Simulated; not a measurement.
# Single-point calculation, with input and output: Hg

Hg (Fd-3m, 2 atoms in the cell), computed with DFT, LDA, all-electron datasets made for the crystal, no spin polarisation.

Some settings of this run were made unusual or wrong on purpose. Figures and captions count atoms from 1; the log counts them from 0 in places.

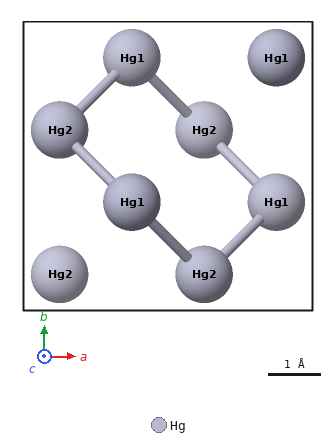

**Figure 1.** The structure (ball-and-stick view of the cell 4 times as large as that of the calculation, set on its symmetry axes, along the c axis; atoms are numbered from 1 in the order of the input). An atom can appear more than once, as a periodic image. Near neighbours in the periodic cell (some may lie outside the picture): Hg has 4 Hg at 2.45 Å.

Outcome:

| quantity | value |
| --- | --- |
| outcome | converged |
| space group (tolerance 0.01 Å) | Fd-3m (227) |
| electrons in bands (core shells apart) | 24 |
| free energy | −1067075.0039 eV |
| Fermi energy | 26.196 eV |
| pressure | 43.57 GPa |
| largest force (length of the vector) | under 0.001 eV/Å |
| hardware | 1 thread of Arm Neoverse V1, 112 GiB of memory available, shared host |
| wall time | 12 s |
| peak memory | 0.5 GiB |

What went wrong:

This input holds a deliberate fault: fixed occupations whatever the gap (`scf.occupations`). Fixed occupations are valid only where a gap stays open. The run converged all the same; its numbers are those of the faulty input and shouldn't be used. The program warns: filled and empty bands overlap.

The input:
```yaml
crystal:
  lattice:
    - [0.0, 2.8320073623, 2.8320073623]
    - [2.8320073623, 0.0, 2.8320073623]
    - [2.8320073623, 2.8320073623, 0.0]
  atoms:
    - { symbol: Hg, position: [-0.125, -0.125, -0.125] }
    - { symbol: Hg, position: [0.125, 0.125, 0.125] }
kpoints:
  mp_grid: { grid: [12, 12, 12] }
scf:
  occupations: { method: fixed }
  max_iter: 60
hamiltonian:
  xc: lda
  pseudopotentials: { kind: all_electron, datasets: crystal }
output:
  forces: true
  stress: true
  eigenvalues: true
```

Run as:
```bash
dft run input.yaml --threads 1 --pin off --max-ram 2048MiB --backend cpu --events-out ev --progress --plain --runs-dir out
```

What the program printed:
```
hamiltonian.pseudopotentials.datasets: crystal makes datasets for this crystal and solves the spheres of its atoms anew in each pass: cutoff 360.0 eV, the density's 1440.0 eV; recipe 62b0fa2b54bd.33, for an error of 0.50 meV an atom under PBE, 1.0 meV for the cell; an energy difference from a run of another recipe may be off by several times the error for the cell, under r2SCAN by more, where some 0.1 meV an atom stays at smaller errors; Hg in spheres of 1.222 Å, 12 of its electrons in bands, 8 on its site; only band paths and densities of states list, in semicore columns, the levels of the semicore shells that are solved separately: 5s of Hg, 5p of Hg
Engine: dft, aarch64-unknown-linux-gnu
Pseudopotentials: kind: all_electron
Pseudopotential: Hg, paw, valence charge 20, recommended cutoff 360 eV (normal), crystal/all_electron/lda/scalar/gaussian/Hg, Koelling and Harmon's equation, gaussian nucleus
Functional definition: SPW92
  exchange = slater_x
  correlation = pw_c
davidson cushion auto → on  (no smearing: the cushion is to keep the highest requested band from converging to the state above it; pin scf.eigensolver.cushion to override)
Crystal: 2 atoms, lattice volume = 45.427 Å³
Basis set: ecut = 360 eV, 725 PW (Γ)
Bands: 16, of which v1, the nominal top of the filled ones, is band 12 counted from 1 (11 counted from 0)
Symmetry: 48 space group operations
Space group: Fd-3m (ITA 227), of the structure as read, at distance tolerance 3.6e-5 Å
k-points: 72 of 1728
Non-local potential: Hg, projectors of the file, l = 0: 1, l = 1: 1, l = 2: 2
PAW form: soft (Blöchl's): semilocal exchange-correlation on the pseudo side does not see the compensation charge
PAW one-centre angular grid: Hg, 590 points (default); XC on its mesh's 1773 points in the sphere
Initial density: superposition of atomic densities (neutral atoms: chi_scale 0, normalization atom)
Initial wavefunctions: pseudopotential atomic-orbital guess
Functional: x = slater, c = lda
iter 1 solved again at ethr=2.73e-3 eV; its pass at ethr=1.00e-1 eV (dr2=6.56e-1 eV) is discarded
SCF iter   1: F=—  HF=-1067075.277060 eV  |F-HF|=—  |Δ(HF+E_count)|=         —  Δρ=3.76e-2  dr2=6.97e-1  ethr=2.73e-3  ⟨swp⟩=3.7  Hψ=7343  notcnv=0
preconditioner: auto → none  [insulator: Δε(μ)=0.016 eV  Ē_g=13.701 eV  n_scr=14 (ndim 8)  ℏωp=27.0 eV  f_vac=0.009  ε∞_Penn≈4.9]
iter 2 solved again at ethr=1.89e-5 eV; its pass at ethr=2.73e-3 eV (dr2=4.53e-3 eV) is discarded
SCF iter   2: F=—  HF=-1067075.035229 eV  |F-HF|=—  |Δ(HF+E_count)|=   2.42e-1  Δρ=5.24e-3  dr2=4.51e-3  ethr=1.89e-5  ⟨swp⟩=3.1  Hψ=5983  notcnv=0  defer=1
SCF iter   3: F=—  HF=-1067075.011289 eV  |F-HF|=—  |Δ(HF+E_count)|=   2.39e-2  Δρ=5.38e-3  dr2=1.33e-2  ethr=1.88e-5  ⟨swp⟩=3.5  Hψ=3793  notcnv=0
SCF iter   4: F=—  HF=-1067075.002790 eV  |F-HF|=—  |Δ(HF+E_count)|=   8.50e-3  Δρ=2.99e-4  dr2=2.13e-5  ethr=1.88e-5  ⟨swp⟩=3.0  Hψ=4288  notcnv=0
SCF iter   5: F=—  HF=-1067075.003893 eV  |F-HF|=—  |Δ(HF+E_count)|=   1.10e-3  Δρ=1.89e-4  dr2=9.06e-6  ethr=8.87e-8  ⟨swp⟩=3.1  Hψ=3457  notcnv=0  defer=1
SCF iter   6: F=—  HF=-1067075.003891 eV  |F-HF|=—  |Δ(HF+E_count)|=   2.10e-6  Δρ=3.50e-5  dr2=1.07e-7  ethr=3.78e-8  ⟨swp⟩=3.0  Hψ=3221  notcnv=0  defer=2
SCF iter   7: F=-1067075.003891 eV  HF=-1067075.003891 eV  |F-HF|=1.51e-8  |Δ(HF+E_count)|=   6.10e-8  Δρ=6.40e-6  dr2=2.04e-8  ethr=4.48e-10  ⟨swp⟩=3.1  Hψ=3051  notcnv=0  defer=3
SCF 1 converged in 7 iterations: F = -1067075.003891 eV  dr2 = 2.04e-8
  Residual-converged pass: ⟨swp⟩=3.0  Hψ=2754  notcnv=0  max |occ|·‖R‖ = 5.2e-6 eV (tolerance 5.3e-6 eV)  dr2=2.00e-8  dr2_onsite=8.97e-9  max |Δocc| = 0.0e0
  greatest PAW one-centre occupation: 0.885 electrons in one spin orbital (limit 2), on the Hg atom at site 1 (counted from 0), in its partial waves of l = 2
```

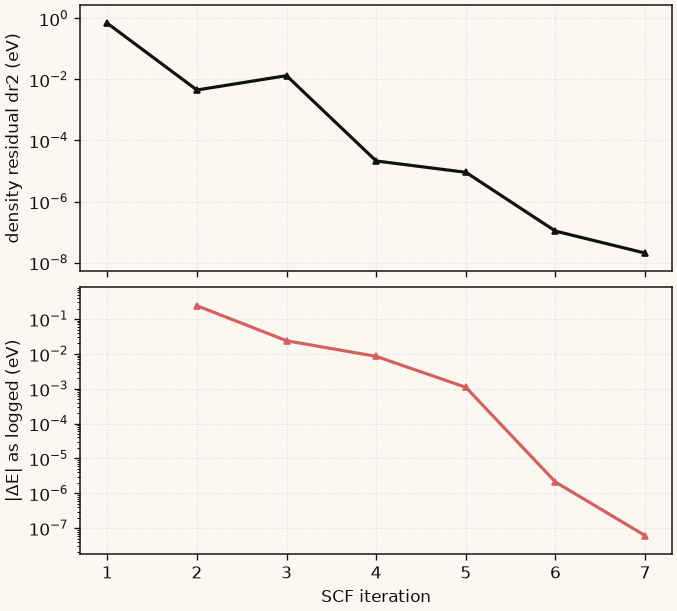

**Figure 2.** Convergence of the self-consistent field: density residual dr2 and size of the energy change against the SCF iteration. The residual comes down, with one marked jump up, by a factor of about 3, at step 3.

```
SCF converged after 7 iterations
Free energy (F): -1067075.003891 eV
Harris-Foulkes:  -1067075.003891 eV  (|F-HF|=1.51e-8)
Internal energy: -1067075.003891 eV  (E = F + TS)
E sigma→0 (E₀):  -1067075.003891 eV
Past the cutoff: the bands carry plane waves up to 1.75 times it, of which those up to 1.5 times it add -0.000315 eV an atom, each by itself; the spheres take 0.000425 eV an atom off the energy for waves past 1.75 times it
By the cutoff:   a pressure is off by up to 0.008 GPa (1.2 times the spheres' own share and the shells' term, over an atom's volume, and 0.004 GPa: a bound that held against runs at twice the plane waves)
Past the cutoffs: a stress includes 0.0025 GPa for waves and charges beyond them, in addition to the slope of what the spheres take
In the spheres:  the bands' charges fall short by 6.7e-7 e at most (sound up to 1e-3), those of shells solved beside the bands by 6.7e-7 e (sound up to 5e-4)
Fermi energy:    26.195514 eV
--- Per-component energies (eV) ---
  E_band       = 278.070460
  E_kinetic    = 562.607816
  E_local      = -5510.830655  (includes V_loc(G=0)·N_el)
  E_nonlocal   = 482.646138
  E_hartree    = 2615.689499
  E_xc         = -261.312172
  E_vxc        = -307.227222  (∫ρ·V_xc dr)
  E_paw        = -1073843.141534  (= ΣΔE_a)
  E_vpaw       = -14537.806817  (= ΣTr[D̂ρ^β])
  E_ewald      = -5477.950597
  E_smearing   = -0.000000  (= −TS)
  E_closure    = 14357.287615  (closes the sum)
  Σ components = -1067075.003891   (vs F -1067075.003891, Δ=0.00e0)
  The terms above E_closure are by the made datasets' own strengths, without shells solved beside the bands.
--- Forces (eV/Å), atoms counted from 1 ---
  atom   1  Hg     0.00000000    -0.00000000    -0.00000000
  atom   2  Hg    -0.00000000     0.00000000    -0.00000000
  max |Σ_I F_I| component: 7.40e-17 eV/Å
--- Stress (GPa, compression-positive) ---
       43.569983      -0.000000       0.000000
       -0.000000      43.569983       0.000000
        0.000000      -0.000000      43.569983
  P = ⅓ Tr σ = 43.5700 GPa (435.700 kbar)
  It holds what live shells' own plane waves past their cutoff add
--- Band table (eV; the first three rows and the last of 72) ---
  k-point 0: bands = ["8.4565", "9.5447", "9.5447", "9.5447", "9.5568", "9.5568", "11.9068", "11.9068", "11.9068", "13.0563", "13.0563", "26.1955", "26.9464", "26.9464"]
  k-point 1: bands = ["8.5487", "9.4091", "9.4091", "9.5394", "9.7199", "9.7199", "11.8913", "11.8913", "11.8961", "13.0612", "13.0612", "24.5713", "26.3198", "26.3198"]
  k-point 2: bands = ["8.8010", "9.3174", "9.3174", "9.5273", "9.8782", "9.8782", "11.8664", "11.8664", "11.9009", "13.0669", "13.0669", "22.2428", "25.4406", "25.4406"]
  k-point 71: bands = ["8.9981", "8.9981", "9.7875", "9.7875", "10.8423", "10.8423", "11.1683", "11.1683", "13.4075", "13.4075", "15.7063", "15.7063", "18.7757", "18.7757"]
```
